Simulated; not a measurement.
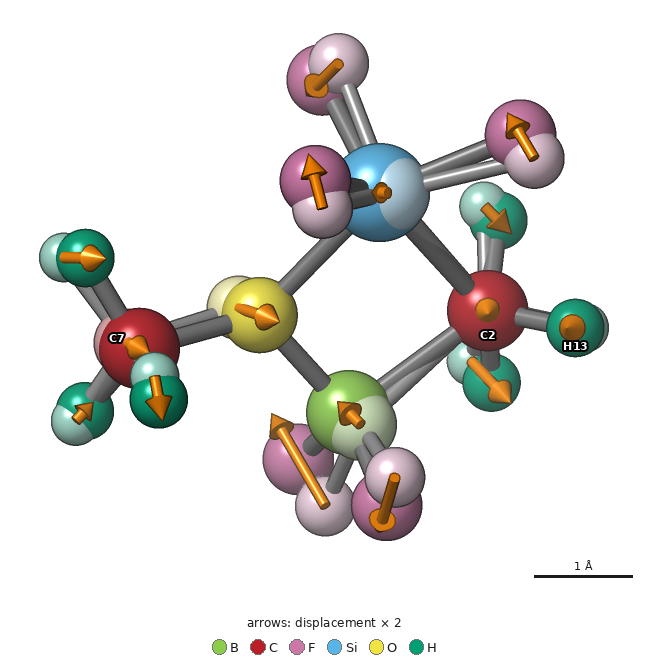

This is a saddle-point search of C₂H₆BF₅OSi (coarse preliminary run). The starting structure is drawn faded, the final one solid; orange arrows show the displacements, 2 times their true length. The two geometries are superimposed by the best rigid fit.

Style: ball-and-stick. Shown at a tilt.

The reaction that was planned forms B1–O6, C2–Si5 and breaks B1–C2, Si5–O6 (atoms numbered from 1 in input order).

Level of theory: RKS PBE0-D4/def2-SVP.

Question: Atoms of which element are displaced furthest, and by how much?

Answer: Fluorine: up to 0.63 Å, against 0.41 Å for hydrogen.

Question: What happened in the run?

Answer: The atom that moves furthest after the best rigid fit is an F atom (0.63 Å). By element the largest moves are F 0.63 Å, H 0.41 Å, O 0.34 Å, B 0.21 Å, C 0.18 Å, Si 0.12 Å. Among the contacts that change: O–Si 2.063 → 1.800 Å, B–O 1.745 → 1.487 Å, C–Si 2.176 → 2.080 Å, B–C 1.856 → 1.788 Å. Bond angles that change, for instance: Si–C–H 75.1° → 84.1°, Si–C–H 143.3° → 149.8°, B–C–H 113.3° → 118.3°. Among other motions, torsion angles change about B–C by about 30°. The search converged after 46 steps with a largest force component of 0.006 eV/Å and a curvature of −0.65 eV/Å² along the mode that it followed. The run took about 400 s of wall time on a shared GPU.

Hardware used: one NVIDIA H100 GPU, with 4 threads (processor not recorded). The GPU was shared with other jobs. The program was a development build.
